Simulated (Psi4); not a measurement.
## H2O (water): methods side by side

H2O has 3 atoms, charge 0, and is taken as a singlet. As SMILES, `O`. The shape was relaxed beforehand at PBE0/def2-TZVP.

```xyz
3

O    -0.2543    0.1887   -0.0999
H     0.4764    0.5700    0.3914
H    -0.0923   -0.7571   -0.0940
```

Each level gives the dipole moment (D). The values are calculated.

Measured value to compare with: NIST CCCBDB gives the dipole moment of the gas as 1.85 D.

| level | kind | program | value (D) | computed − measured | CPU time |
| --- | --- | --- | --- | --- | --- |
| PBE-D4/def2-TZVPP (density fitting) | GGA | Psi4 | 1.89 | +0.04 | 18 s |
| r2SCAN-D4/def2-TZVPP (density fitting) | meta-GGA | Psi4 | 1.93 | +0.08 | 36 s |
| B3LYP-D4/def2-TZVPP (density fitting) | global hybrid | Psi4 | 1.94 | +0.09 | 20 s |
| PBE0-D4/def2-TZVPP (density fitting) | global hybrid | Psi4 | 1.94 | +0.09 | 16 s |
| wB97M-V/def2-TZVPP (density fitting) | range-separated hybrid | Psi4 | 1.94 | +0.09 | 47 s |

Nearest: PBE-D4/def2-TZVPP (density fitting) (+0.04 D); farthest: PBE0-D4/def2-TZVPP (density fitting) (+0.09 D). The measured dipole is a vibrational average, so differences of a few hundredths of a debye mean little. Computed less measured by kind, in D (def2-TZVPP rows): GGA +0.04; meta-GGA +0.08; global hybrid +0.09 to +0.09; range-separated hybrid +0.09. Magnitudes only. Times are those of the runs behind each value, whatever else they computed, on shared processors: orders of magnitude only.

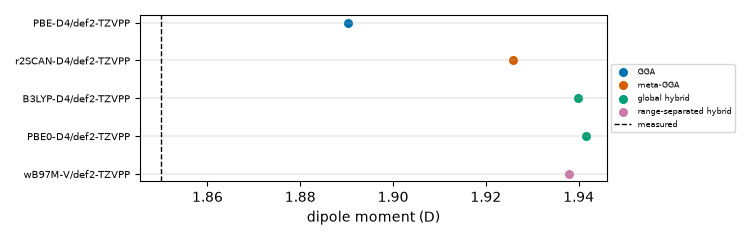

The values of the table, level by level.

Hardware used for the timed runs behind this: 2 threads of Intel Xeon at 2.5 GHz (Skylake/Cascade Lake). The hosts were shared with other jobs.
